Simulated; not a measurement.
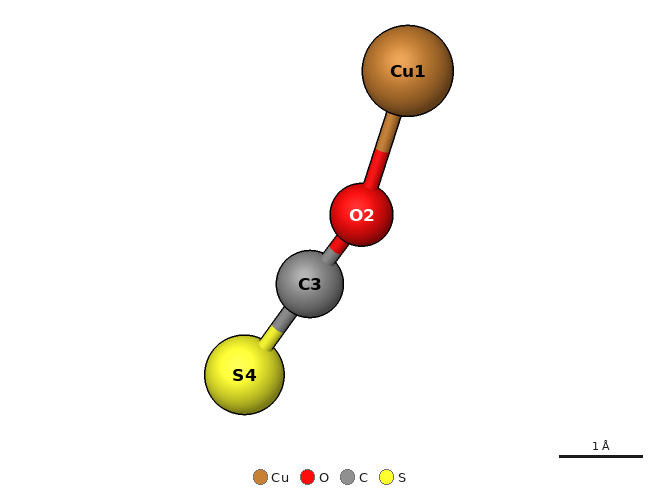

Atoms carry their numbers in the input. The species has charge +1 and is a spin singlet. The computed structure is the end point of a PBE0-D4/def2-TZVP optimisation. Other spin states may lie lower.

List the bonds and their lengths.

```csv
bond,length (Å)
Cu1–O2,1.932
O2–C3,1.179
C3–S4,1.524
```

The PBE0-D4/def2-TZVP relaxation behind this (4 atoms in its input) took 7.5 s on 4 threads of Intel Xeon 6975P-C. The host was shared, so the time is rough. The program was a development build.
